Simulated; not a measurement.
# Lead length and box width under bias: H2, between Na atomic chains, part 2 of 3

Aim: how far do the leads' length and the box width move the current, and what do they cost?

DFT PBE, plane waves, PAW; current against voltage, self-consistent under bias.

So far, largest misfit of the leads (meV): step 2 (current against voltage, lead atoms 11, setting 11 lead …) 122.

## 3. Current against voltage, lead atoms 7

System of this step: H2, between Na atomic chains. The cell holds 16 atoms: 14 Na and 2 H. Cell: a = 7.000 Å, b = 7.000 Å, c = 59.400 Å, α = 90.0°, β = 90.0°, γ = 90.0°. Electrodes: Na atomic chain; the apex atoms were set 5.200 Å apart. Regions: lower lead, 7 atoms (7 Na); bridge, 2 atoms (2 H); upper lead, 7 atoms (7 Na). Vacuum lies along a, b and c.

The sweep is repeated with 7 lead atoms, box 7 Å: longer leads should bring the reservoirs nearer to the perfect lead, and the box width changes both the screening and the coupling to the images.

File input.yaml:

```yaml
crystal:
  lattice:
    - [7.0, 0.0, 0.0]
    - [0.0, 7.0, 0.0]
    - [0.0, 0.0, 59.4]
  atoms:
    - { symbol: Na, position: [0.5, 0.5, 0.0] }
    - { symbol: Na, position: [0.5, 0.5, 0.056397306] }
    - { symbol: Na, position: [0.5, 0.5, 0.112794613] }
    - { symbol: Na, position: [0.5, 0.5, 0.169191919] }
    - { symbol: Na, position: [0.5, 0.5, 0.225589226] }
    - { symbol: Na, position: [0.5, 0.5, 0.281986532] }
    - { symbol: Na, position: [0.5, 0.5, 0.338383838] }
    - { symbol: H, position: [0.5, 0.5, 0.375420875] }
    - { symbol: H, position: [0.5, 0.5, 0.388888889] }
    - { symbol: Na, position: [0.5, 0.5, 0.425925926] }
    - { symbol: Na, position: [0.5, 0.5, 0.482323232] }
    - { symbol: Na, position: [0.5, 0.5, 0.538720539] }
    - { symbol: Na, position: [0.5, 0.5, 0.595117845] }
    - { symbol: Na, position: [0.5, 0.5, 0.651515152] }
    - { symbol: Na, position: [0.5, 0.5, 0.707912458] }
    - { symbol: Na, position: [0.5, 0.5, 0.764309764] }
kpoints:
  mp_grid: { grid: [1, 1, 1] }
scf:
  occupations: { method: fermi_dirac, width: 0.1 }
hamiltonian:
  xc: pbe
output:
  current_voltage:
    leads: [[2, 3], [12, 13]]
    bias: [0.5, 1.0]
    electrode_ends: [6, 9]
    kmesh: [1, 1]
  write_potential: true
  write_density: true
  volumetric_format: npy
basis:
  ecutwfc: "340 eV"
```

Run with:

```
$ dft run input.yaml --threads 8 --pin off --max-ram 16384MiB --backend cpu --events-out ev --progress --plain --runs-dir out
```

Numbers of over 12 decimals in the logs are rounded to 6 here.

Log:

```text
[...]
Crystal: 16 atoms, lattice volume = 2910.600 Å³
Basis set: ecut = 340 eV, 41567 PW (Γ)
Bands: 80, of which v1, the nominal top of the filled ones, is band 64 counted from 1 (63 counted from 0)
Symmetry: 16 space group operations
[...]
k-points: 1
[...]
E sigma→0 (E₀):  -20835.058312 eV
Entropy (-TS):   -0.341936 eV (-21.371 meV/atom)
Fermi energy:    -2.229283 eV
[...]
--- Band table (eV) ---
  k-point 0: bands = [... 60 lower, -2.8521, -2.6259, -2.5680, -2.2772, -2.1973, -1.7899, -1.6931, -1.1991, ... 12 higher]
--- Current–voltage curve ---
[...]
electrodes : end at 20.10 and 25.30 Å
  density    : 199 bands, filled at a thermal energy of 2.585e-2 eV; current at 300 K
[...]
At 0 V the conductance is 2.5407e-5 S, 5.1851e13 S/m².
[key lines of the parts left out:]
SCF converged after 9 iterations
Free energy (F): -20835.229280 eV
```

Wall time 2.1 min (8 threads of Arm Neoverse V2, shared host); peak memory 2.5 GiB; 15 min of CPU time.

The zero-bias conductance is 0.328 G₀; current over voltage goes 0.312 at +0.5 V and 0.268 at +1 V in the same unit. The leads' misfit reaches 197 meV.

Between step 2 and this run (16 atoms and lead atoms 7) the value for the largest misfit of the leads moves from 122 meV to 197 meV (+62 %).

## 4. The sweep under bias, lead atoms 9

System of this step: H2, between Na atomic chains. The cell holds 20 atoms: 18 Na and 2 H. Its edges and angles: a = 7.000 Å, b = 7.000 Å, c = 72.800 Å, α = 90.0°, β = 90.0°, γ = 90.0°. Electrodes: Na atomic chain; the apex atoms were set 5.200 Å apart. Regions: lower lead, 9 atoms (9 Na); bridge, 2 atoms (2 H); upper lead, 9 atoms (9 Na). Vacuum lies along a, b and c.

The sweep is repeated with 9 lead atoms, box 7 Å: longer leads should bring the reservoirs nearer to the perfect lead, and the box width changes both the screening and the coupling to the images.

File input.yaml:

```yaml
crystal:
  lattice:
    - [7.0, 0.0, 0.0]
    - [0.0, 7.0, 0.0]
    - [0.0, 0.0, 72.8]
  atoms:
    - { symbol: Na, position: [0.5, 0.5, 0.0] }
    - { symbol: Na, position: [0.5, 0.5, 0.046016484] }
    - { symbol: Na, position: [0.5, 0.5, 0.092032967] }
    - { symbol: Na, position: [0.5, 0.5, 0.138049451] }
    - { symbol: Na, position: [0.5, 0.5, 0.184065934] }
    - { symbol: Na, position: [0.5, 0.5, 0.230082418] }
    - { symbol: Na, position: [0.5, 0.5, 0.276098901] }
    - { symbol: Na, position: [0.5, 0.5, 0.322115385] }
    - { symbol: Na, position: [0.5, 0.5, 0.368131868] }
    - { symbol: H, position: [0.5, 0.5, 0.398351648] }
    - { symbol: H, position: [0.5, 0.5, 0.409340659] }
    - { symbol: Na, position: [0.5, 0.5, 0.43956044] }
    - { symbol: Na, position: [0.5, 0.5, 0.485576923] }
    - { symbol: Na, position: [0.5, 0.5, 0.531593407] }
    - { symbol: Na, position: [0.5, 0.5, 0.57760989] }
    - { symbol: Na, position: [0.5, 0.5, 0.623626374] }
    - { symbol: Na, position: [0.5, 0.5, 0.669642857] }
    - { symbol: Na, position: [0.5, 0.5, 0.715659341] }
    - { symbol: Na, position: [0.5, 0.5, 0.761675824] }
    - { symbol: Na, position: [0.5, 0.5, 0.807692308] }
kpoints:
  mp_grid: { grid: [1, 1, 1] }
scf:
  occupations: { method: fermi_dirac, width: 0.1 }
hamiltonian:
  xc: pbe
output:
  current_voltage:
    leads: [[3, 4], [15, 16]]
    bias: [0.5, 1.0]
    electrode_ends: [8, 11]
    kmesh: [1, 1]
  write_potential: true
  write_density: true
  volumetric_format: npy
basis:
  ecutwfc: "340 eV"
```

Log:

```text
[...]
Crystal: 20 atoms, lattice volume = 3567.200 Å³
Basis set: ecut = 340 eV, 50935 PW (Γ)
Bands: 102, of which v1, the nominal top of the filled ones, is band 82 counted from 1 (81 counted from 0)
Symmetry: 16 space group operations
[...]
k-points: 1
[...]
E sigma→0 (E₀):  -26779.107137 eV
Entropy (-TS):   -0.408254 eV (-20.413 meV/atom)
Fermi energy:    -2.212769 eV
[...]
--- Band table (eV) ---
  k-point 0: bands = [... 78 lower, -2.7434, -2.5442, -2.4935, -2.2554, -2.1909, -1.8798, -1.8058, -1.4271, ... 16 higher]
--- Current–voltage curve ---
[...]
electrodes : end at 99.60 and 104.80 Å
  density    : 251 bands, filled at a thermal energy of 2.585e-2 eV; current at 300 K
[...]
At 0 V the conductance is 2.7186e-5 S, 5.5481e13 S/m².
[key lines of the parts left out:]
SCF converged after 9 iterations
Free energy (F): -26779.311264 eV
```

The job ended after 2.8 min (8 threads; peak memory 3.6 GiB; 20 min of CPU time).

Cell area 49.000 Å^2. Table of current through one cell by bias:

```csv
bias (V),current through one cell (μA)
0.000,0
0.500,12.3
1.000,20.9
```

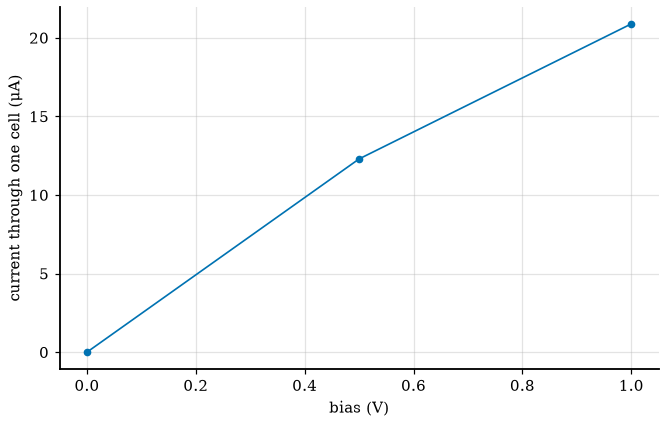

Current through one cell, plotted against bias.

The zero-bias conductance is 0.351 G₀; current over voltage goes 0.317 at +0.5 V and 0.270 at +1 V in the same unit. The leads' misfit reaches 118 meV.

## 5. Current against voltage, lead atoms 16

System of this step: H2, between Na atomic chains. The cell holds 34 atoms: 32 Na and 2 H. Cell: a = 7.000 Å, b = 7.000 Å, c = 119.700 Å, α = 90.0°, β = 90.0°, γ = 90.0°. Electrodes: Na atomic chain; the apex atoms were set 5.200 Å apart. Regions: lower lead, 16 atoms (16 Na); bridge, 2 atoms (2 H); upper lead, 16 atoms (16 Na). Vacuum lies along a, b and c.

The sweep is repeated with 16 lead atoms, box 7 Å: longer leads should bring the reservoirs nearer to the perfect lead, and the box width changes both the screening and the coupling to the images.

File input.yaml:

```yaml
crystal:
  lattice:
    - [7.0, 0.0, 0.0]
    - [0.0, 7.0, 0.0]
    - [0.0, 0.0, 119.7]
  atoms:
    - { symbol: Na, position: [0.5, 0.5, 0.0] }
    - { symbol: Na, position: [0.5, 0.5, 0.027986633] }
    - { symbol: Na, position: [0.5, 0.5, 0.055973266] }
    - { symbol: Na, position: [0.5, 0.5, 0.0839599] }
    - { symbol: Na, position: [0.5, 0.5, 0.111946533] }
    - { symbol: Na, position: [0.5, 0.5, 0.139933166] }
    - { symbol: Na, position: [0.5, 0.5, 0.167919799] }
    - { symbol: Na, position: [0.5, 0.5, 0.195906433] }
    - { symbol: Na, position: [0.5, 0.5, 0.223893066] }
    - { symbol: Na, position: [0.5, 0.5, 0.251879699] }
    - { symbol: Na, position: [0.5, 0.5, 0.279866332] }
    - { symbol: Na, position: [0.5, 0.5, 0.307852966] }
    - { symbol: Na, position: [0.5, 0.5, 0.335839599] }
    - { symbol: Na, position: [0.5, 0.5, 0.363826232] }
    - { symbol: Na, position: [0.5, 0.5, 0.391812865] }
    - { symbol: Na, position: [0.5, 0.5, 0.419799499] }
    - { symbol: H, position: [0.5, 0.5, 0.43817878] }
    - { symbol: H, position: [0.5, 0.5, 0.444862155] }
    - { symbol: Na, position: [0.5, 0.5, 0.463241437] }
    - { symbol: Na, position: [0.5, 0.5, 0.49122807] }
    - { symbol: Na, position: [0.5, 0.5, 0.519214703] }
    - { symbol: Na, position: [0.5, 0.5, 0.547201337] }
    - { symbol: Na, position: [0.5, 0.5, 0.57518797] }
    - { symbol: Na, position: [0.5, 0.5, 0.603174603] }
    - { symbol: Na, position: [0.5, 0.5, 0.631161236] }
    - { symbol: Na, position: [0.5, 0.5, 0.65914787] }
    - { symbol: Na, position: [0.5, 0.5, 0.687134503] }
    - { symbol: Na, position: [0.5, 0.5, 0.715121136] }
    - { symbol: Na, position: [0.5, 0.5, 0.743107769] }
    - { symbol: Na, position: [0.5, 0.5, 0.771094403] }
    - { symbol: Na, position: [0.5, 0.5, 0.799081036] }
    - { symbol: Na, position: [0.5, 0.5, 0.827067669] }
    - { symbol: Na, position: [0.5, 0.5, 0.855054302] }
    - { symbol: Na, position: [0.5, 0.5, 0.883040936] }
kpoints:
  mp_grid: { grid: [1, 1, 1] }
scf:
  occupations: { method: fermi_dirac, width: 0.1 }
hamiltonian:
  xc: pbe
output:
  current_voltage:
    leads: [[9, 10], [23, 24]]
    bias: [0.5, 1.0]
    electrode_ends: [15, 18]
    kmesh: [1, 1]
  write_potential: true
  write_density: true
  volumetric_format: npy
basis:
  ecutwfc: "340 eV"
```

Log:

```text
[...]
Crystal: 34 atoms, lattice volume = 5865.300 Å³
Basis set: ecut = 340 eV, 83659 PW (Γ)
Bands: 179, of which v1, the nominal top of the filled ones, is band 145 counted from 1 (144 counted from 0)
Symmetry: 16 space group operations
[...]
k-points: 1
[...]
E sigma→0 (E₀):  -47583.244269 eV
Entropy (-TS):   -0.682063 eV (-20.061 meV/atom)
Fermi energy:    -2.188200 eV
[...]
--- Band table (eV) ---
  k-point 0: bands = [... 141 lower, -2.4821, -2.4511, -2.3118, -2.2751, -2.1190, -2.0792, -1.8940, -1.8522, ... 30 higher]
--- Current–voltage curve ---
[...]
electrodes : end at 169.95 and 175.15 Å
  density    : 430 bands, filled at a thermal energy of 2.585e-2 eV; current at 300 K
[...]
At 0 V the conductance is 2.8853e-5 S, 5.8884e13 S/m².
[key lines of the parts left out:]
SCF converged after 10 iterations
Free energy (F): -47583.585300 eV
```

Run time: 7.6 min. Hardware: 8 threads; peak memory 8.4 GiB; 56 min of CPU time.

The zero-bias conductance is 0.372 G₀; current over voltage goes 0.315 at +0.5 V and 0.269 at +1 V in the same unit. The leads' misfit reaches 72 meV.

For the largest misfit of the leads, step 2 gave 122 meV; this run, with 34 atoms and lead atoms 16, gives 71.9 meV (-41 %).

## 6. Current against voltage, 24 atoms

System of this step: H2, between Na atomic chains. The cell holds 24 atoms: 22 Na and 2 H. Cell: a = 5.500 Å, b = 5.500 Å, c = 86.200 Å, α = 90.0°, β = 90.0°, γ = 90.0°. Electrodes: Na atomic chain; the apex atoms were set 5.200 Å apart. Regions: lower lead, 11 atoms (11 Na); bridge, 2 atoms (2 H); upper lead, 11 atoms (11 Na). Vacuum lies along a, b and c.

The sweep is repeated with 11 lead atoms, box 5.5 Å: longer leads should bring the reservoirs nearer to the perfect lead, and the box width changes both the screening and the coupling to the images.

File input.yaml:

```yaml
crystal:
  lattice:
    - [5.5, 0.0, 0.0]
    - [0.0, 5.5, 0.0]
    - [0.0, 0.0, 86.2]
  atoms:
    - { symbol: Na, position: [0.5, 0.5, 0.0] }
    - { symbol: Na, position: [0.5, 0.5, 0.038863109] }
    - { symbol: Na, position: [0.5, 0.5, 0.077726218] }
    - { symbol: Na, position: [0.5, 0.5, 0.116589327] }
    - { symbol: Na, position: [0.5, 0.5, 0.155452436] }
    - { symbol: Na, position: [0.5, 0.5, 0.194315545] }
    - { symbol: Na, position: [0.5, 0.5, 0.233178654] }
    - { symbol: Na, position: [0.5, 0.5, 0.272041763] }
    - { symbol: Na, position: [0.5, 0.5, 0.310904872] }
    - { symbol: Na, position: [0.5, 0.5, 0.349767981] }
    - { symbol: Na, position: [0.5, 0.5, 0.38863109] }
    - { symbol: H, position: [0.5, 0.5, 0.414153132] }
    - { symbol: H, position: [0.5, 0.5, 0.423433875] }
    - { symbol: Na, position: [0.5, 0.5, 0.448955916] }
    - { symbol: Na, position: [0.5, 0.5, 0.487819026] }
    - { symbol: Na, position: [0.5, 0.5, 0.526682135] }
    - { symbol: Na, position: [0.5, 0.5, 0.565545244] }
    - { symbol: Na, position: [0.5, 0.5, 0.604408353] }
    - { symbol: Na, position: [0.5, 0.5, 0.643271462] }
    - { symbol: Na, position: [0.5, 0.5, 0.682134571] }
    - { symbol: Na, position: [0.5, 0.5, 0.72099768] }
    - { symbol: Na, position: [0.5, 0.5, 0.759860789] }
    - { symbol: Na, position: [0.5, 0.5, 0.798723898] }
    - { symbol: Na, position: [0.5, 0.5, 0.837587007] }
kpoints:
  mp_grid: { grid: [1, 1, 1] }
scf:
  occupations: { method: fermi_dirac, width: 0.1 }
hamiltonian:
  xc: pbe
output:
  current_voltage:
    leads: [[4, 5], [18, 19]]
    bias: [0.5, 1.0]
    electrode_ends: [10, 13]
    kmesh: [1, 1]
  write_potential: true
  write_density: true
  volumetric_format: npy
basis:
  ecutwfc: "340 eV"
```

Log:

```text
[...]
Crystal: 24 atoms, lattice volume = 2607.550 Å³
Basis set: ecut = 340 eV, 37247 PW (Γ)
Bands: 124, of which v1, the nominal top of the filled ones, is band 100 counted from 1 (99 counted from 0)
Symmetry: 16 space group operations
[...]
k-points: 1
[...]
E sigma→0 (E₀):  -32733.294532 eV
Entropy (-TS):   -0.489986 eV (-20.416 meV/atom)
Fermi energy:    -2.042406 eV
[...]
--- Band table (eV) ---
  k-point 0: bands = [... 96 lower, -2.4990, -2.3214, -2.2810, -2.0781, -2.0299, -1.7759, -1.7249, -1.4081, ... 20 higher]
--- Current–voltage curve ---
[...]
electrodes : end at 119.70 and 124.90 Å
  density    : 238 bands, filled at a thermal energy of 2.585e-2 eV; current at 300 K
[...]
At 0 V the conductance is 2.3272e-5 S, 7.6933e13 S/m².
[key lines of the parts left out:]
SCF converged after 10 iterations
Free energy (F): -32733.539525 eV
```

It took 91 s on 8 threads; peak memory 2.6 GiB; 11 min of CPU time.

Cell area 30.250 Å^2. Current through one cell against bias:

```csv
bias (V),current through one cell (μA)
0.000,0
0.500,9.92
1.000,14.7
```

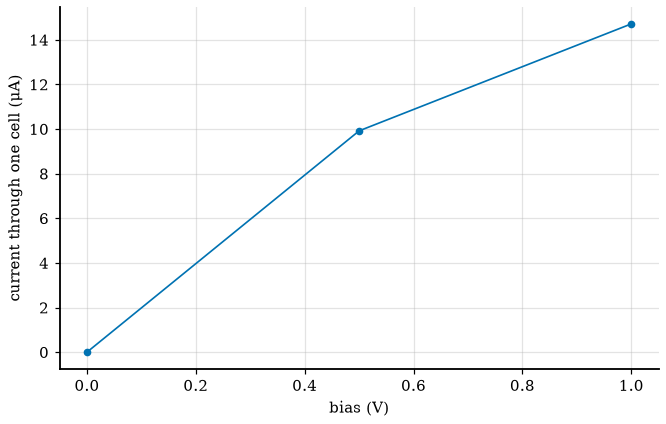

Current through one cell, plotted against bias.

The zero-bias conductance is 0.300 G₀; current over voltage goes 0.256 at +0.5 V and 0.190 at +1 V in the same unit. The leads' misfit reaches 91 meV.

## 7. Current against voltage, lead atoms 16 (run 2)

System of this step: H2, between Na atomic chains. The cell holds 34 atoms: 32 Na and 2 H. Its edges and angles: a = 5.500 Å, b = 5.500 Å, c = 119.700 Å, α = 90.0°, β = 90.0°, γ = 90.0°. Electrodes: Na atomic chain; the apex atoms were set 5.200 Å apart. Regions: lower lead, 16 atoms (16 Na); bridge, 2 atoms (2 H); upper lead, 16 atoms (16 Na). Vacuum lies along a, b and c.

The sweep is repeated with 16 lead atoms, box 5.5 Å: longer leads should bring the reservoirs nearer to the perfect lead, and the box width changes both the screening and the coupling to the images.

File input.yaml:

```yaml
crystal:
  lattice:
    - [5.5, 0.0, 0.0]
    - [0.0, 5.5, 0.0]
    - [0.0, 0.0, 119.7]
  atoms:
    - { symbol: Na, position: [0.5, 0.5, 0.0] }
    - { symbol: Na, position: [0.5, 0.5, 0.027986633] }
    - { symbol: Na, position: [0.5, 0.5, 0.055973266] }
    - { symbol: Na, position: [0.5, 0.5, 0.0839599] }
    - { symbol: Na, position: [0.5, 0.5, 0.111946533] }
    - { symbol: Na, position: [0.5, 0.5, 0.139933166] }
    - { symbol: Na, position: [0.5, 0.5, 0.167919799] }
    - { symbol: Na, position: [0.5, 0.5, 0.195906433] }
    - { symbol: Na, position: [0.5, 0.5, 0.223893066] }
    - { symbol: Na, position: [0.5, 0.5, 0.251879699] }
    - { symbol: Na, position: [0.5, 0.5, 0.279866332] }
    - { symbol: Na, position: [0.5, 0.5, 0.307852966] }
    - { symbol: Na, position: [0.5, 0.5, 0.335839599] }
    - { symbol: Na, position: [0.5, 0.5, 0.363826232] }
    - { symbol: Na, position: [0.5, 0.5, 0.391812865] }
    - { symbol: Na, position: [0.5, 0.5, 0.419799499] }
    - { symbol: H, position: [0.5, 0.5, 0.43817878] }
    - { symbol: H, position: [0.5, 0.5, 0.444862155] }
    - { symbol: Na, position: [0.5, 0.5, 0.463241437] }
    - { symbol: Na, position: [0.5, 0.5, 0.49122807] }
    - { symbol: Na, position: [0.5, 0.5, 0.519214703] }
    - { symbol: Na, position: [0.5, 0.5, 0.547201337] }
    - { symbol: Na, position: [0.5, 0.5, 0.57518797] }
    - { symbol: Na, position: [0.5, 0.5, 0.603174603] }
    - { symbol: Na, position: [0.5, 0.5, 0.631161236] }
    - { symbol: Na, position: [0.5, 0.5, 0.65914787] }
    - { symbol: Na, position: [0.5, 0.5, 0.687134503] }
    - { symbol: Na, position: [0.5, 0.5, 0.715121136] }
    - { symbol: Na, position: [0.5, 0.5, 0.743107769] }
    - { symbol: Na, position: [0.5, 0.5, 0.771094403] }
    - { symbol: Na, position: [0.5, 0.5, 0.799081036] }
    - { symbol: Na, position: [0.5, 0.5, 0.827067669] }
    - { symbol: Na, position: [0.5, 0.5, 0.855054302] }
    - { symbol: Na, position: [0.5, 0.5, 0.883040936] }
kpoints:
  mp_grid: { grid: [1, 1, 1] }
scf:
  occupations: { method: fermi_dirac, width: 0.1 }
hamiltonian:
  xc: pbe
output:
  current_voltage:
    leads: [[9, 10], [23, 24]]
    bias: [0.5, 1.0]
    electrode_ends: [15, 18]
    kmesh: [1, 1]
  write_potential: true
  write_density: true
  volumetric_format: npy
basis:
  ecutwfc: "340 eV"
```

Log:

```text
[...]
Crystal: 34 atoms, lattice volume = 3620.925 Å³
Basis set: ecut = 340 eV, 51747 PW (Γ)
Bands: 179, of which v1, the nominal top of the filled ones, is band 145 counted from 1 (144 counted from 0)
Symmetry: 16 space group operations
[...]
k-points: 1
[...]
E sigma→0 (E₀):  -47598.032030 eV
Entropy (-TS):   -0.688491 eV (-20.250 meV/atom)
Fermi energy:    -2.005308 eV
[...]
--- Band table (eV) ---
  k-point 0: bands = [... 141 lower, -2.2951, -2.2670, -2.1260, -2.0929, -1.9354, -1.9001, -1.7109, -1.6754, ... 30 higher]
--- Current–voltage curve ---
[...]
electrodes : end at 169.95 and 175.15 Å
  density    : 343 bands, filled at a thermal energy of 2.585e-2 eV; current at 300 K
[...]
At 0 V the conductance is 2.5019e-5 S, 8.2709e13 S/m².
[key lines of the parts left out:]
SCF converged after 10 iterations
Free energy (F): -47598.376275 eV
```

Run time: 3.3 min. Hardware: 8 threads; peak memory 4.5 GiB; 24 min of CPU time.

Cell area 30.250 Å^2. Current through one cell against bias:

```csv
bias (V),current through one cell (μA)
0.000,0
0.500,9.76
1.000,14.6
```

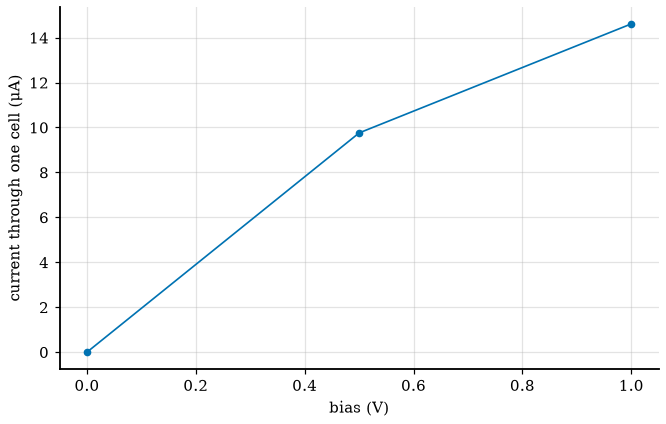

Current through one cell, plotted against bias.

The zero-bias conductance is 0.323 G₀; current over voltage goes 0.252 at +0.5 V and 0.189 at +1 V in the same unit. The leads' misfit reaches 63 meV.

(Part 2 of 3 ends here.)

[Logs are printed without paths, hosts, clocks, repeated set-up lines and the standing remarks that a program may print on its own settings, such as how far it seeks lower states.]

[Hosts, paths, dates, database ids (printed as entryN), source tags and the programs' standing remarks are cut or masked in the printed files.]
